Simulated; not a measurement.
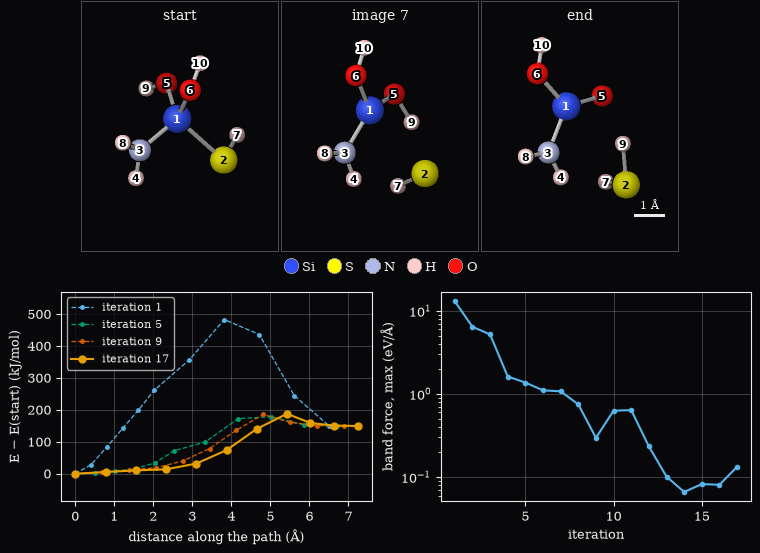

A nudged-elastic-band calculation for SiNH$_{5}$SO$_{2}$. Images are numbered from 0 (start) to 10 (end). The plot follows the band through its iterations. The picture is a ball-and-stick view, seen from a free direction.

Method: RKS BLYP/6-31G. Run with 9 movable images; climbing image; force threshold 0.05 eV/Å; iteration limit 17; starting path through a guess of the saddle point.

> How did the profile develop, and is the result final?

The result isn't final. The band hadn't converged when the run stopped after 17 iterations. The largest component of the band force went from 13 to 0.13 eV/Å. The barrier read from it is provisional, though the highest image hardly moved in the last two iterations. The first iteration put the highest image at 483.1 kJ/mol. The energy climbs by 187.8 kJ/mol to image 7 and then falls by 38.2 kJ/mol, so the end point sits at +149.6 kJ/mol.

Cost: 13 min on 1 thread of AMD EPYC 7R43 64-Core Processor (Zen 3) (shared host), peak memory 0.12 GiB.
